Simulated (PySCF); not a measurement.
System: C4H13NO3Si2.

Input file:

```
{"job": {"kind": "nmr", "xc": "PBE0", "basis": "pcSseg-1"}, "charge": 0, "multiplicity": 1}
C     -3.330738     0.789314    -0.337736
N     -2.300543    -0.196457    -0.082842
C     -2.733598    -1.546944     0.190918
C     -1.011579     0.178691    -0.078568
O     -0.654266     1.324715    -0.300186
C      0.026528    -0.887296     0.217564
O      1.297500    -0.371027     0.203461
Si     1.735820     1.178484    -0.089735
O      3.351443     1.051314     0.094495
Si     4.741040     0.252256     0.165215
H     -3.884778     0.534655    -1.243112
H     -2.848877     1.755625    -0.470435
H     -4.021432     0.841864     0.505741
H     -3.811038    -1.598783     0.054990
H     -2.264848    -2.260162    -0.489216
H     -2.498643    -1.841030     1.216738
H     -0.178220    -1.325615     1.205347
H     -0.049845    -1.686214    -0.534695
H      1.402224     2.112605     0.974537
H      1.591035     1.581593    -1.481076
H      5.107272    -0.205745    -1.178457
H      5.693874     1.241200     0.670339
H      4.636915    -0.896057     1.069732
```

Command:

```sh
OMP_NUM_THREADS=1 python probes_run.py task.json out
```

Geometry: GFN2-xTB.

All numbers below come from PySCF 2.14.0, PBE0/pcSseg-1, SCF density, gas phase, non-relativistic.

Question: Predict the electron density and electron localisation function between the atoms.

Answer: C–O (1.22 Å): ρ at the midpoint is about 3.2 e/Å³; the ELF peaks at about 0.85 between the atoms: a short, multiple covalent bond.
C–N (1.34 Å): the density is about 2.4 e/Å³ at the midpoint; the ELF peaks at about 0.90 between the atoms, as expected for localised, covalent bonding.
C–C (1.52 Å): the density is about 1.7 e/Å³ at the midpoint; the ELF peaks at about 0.95 between the atoms, as expected for localised, covalent bonding.
Si–O (1.60 Å): ρ is about 1.2 e/Å³ halfway; the ELF peaks at about 0.85 between the atoms: a short, strongly polar bond.

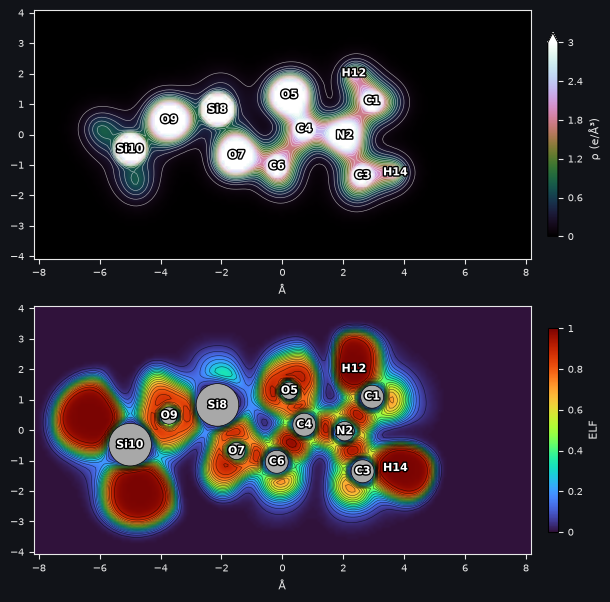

Computed electron density and electron localisation function on the plane of atoms C6, O7 and Si8, in this order. Grey discs cover the atomic cores in the ELF map. 

Time and hardware: the PBE0/pcSseg-1 NMR shielding run behind this (23 atoms in its input) took 2.3 min on one thread of Arm Neoverse N1, with a peak memory of 1.2 GiB. The host was shared, so the time is rough.
